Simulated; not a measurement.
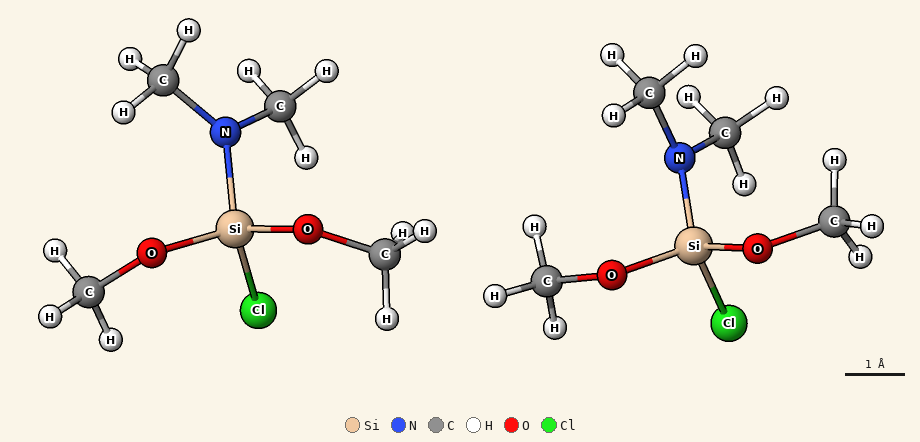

Two geometries of C4H12ClNO2Si, drawn at one scale. One is the start of a relaxation, the other its converged end. Style: ball-and-stick. Shown at a tilt.

Method: RKS PBE0-D4/STO-3G. Set-up: no spin polarisation; force threshold 0.02 eV/Å; at most 40 steps.

Q: Which one is relaxed?

A: The right one is the relaxed one. The run prepares the start of a later molecular dynamics calculation, from a guessed geometry. After 16 geometry steps the energy has fallen by 67.6 kJ/mol. Largest force component: 3.6 eV/Å at the start, 0.016 eV/Å at the end. An H atom moves most after the best rigid fit: 1.55 Å. By element the largest moves are H 1.55 Å, C 0.60 Å, N 0.45 Å, O 0.43 Å, Si 0.30 Å, Cl 0.29 Å. Some distances before and after: N–Si 1.820 → 1.728 Å, C–O 1.420 → 1.453 Å, O–Si 1.679 → 1.690 Å, Cl–Si 2.128 → 2.119 Å. Among the angles between lasting bonds that change: Si–O–C 125.0° → 112.4°, O–Si–O 109.5° → 100.7°, N–Si–O 109.5° → 117.5°. Among other motions, groups turn about O–Si by about 40°, O–Si by about 30°, C–O by about 20°. Cost: 58 s on 1 thread of AMD EPYC 9R45 96-Core Processor (Zen 5) (shared host), peak memory 0.23 GiB.

Limits of the set-up: STO-3G is a minimal basis, so the numbers are rough.
